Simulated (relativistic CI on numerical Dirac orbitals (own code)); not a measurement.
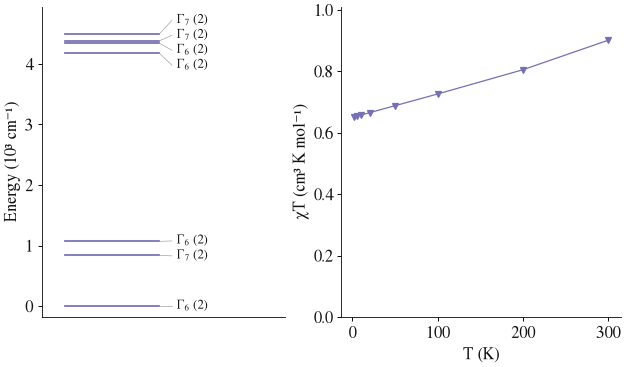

Co²⁺ (3d⁷) in a field of D4h symmetry with 10Dq = 18,550, Ds = 3,000, Dt = 800 cm⁻¹. Labels give the double-group representation and, in brackets, the degeneracy; the lowest 7 of 60 levels are drawn. The calculation used relativistic CI on Dirac orbitals, KLI exchange-only orbitals, Breit term, model QED, valence Slater integrals scaled by 0.8 (in-house radial CI code). One open-shell configuration in a parametric field without covalency; powder susceptibility by Van Vleck's formula.

> What does the figure show?

The free ion's lowest level is ⁴F₉/₂. The ground level is Γ₆, a Kramers doublet, with total spin S = 0.86 (from expectation values); its principal g values, for an effective spin of 1/2, are 2.01, 2.89 and 2.89. The next level lies at 837 cm⁻¹ (Γ₇). The field lowers the ground state by 12,500 cm⁻¹ against the free ion. χT is 0.651 cm³ K mol⁻¹ at 2 K, 0.688 at 50 K and 0.901 at 300 K, an effective moment of 2.69 μB at room temperature.

Known limits: the configuration is the one typed, which at low charge need not be the free ion's ground configuration.
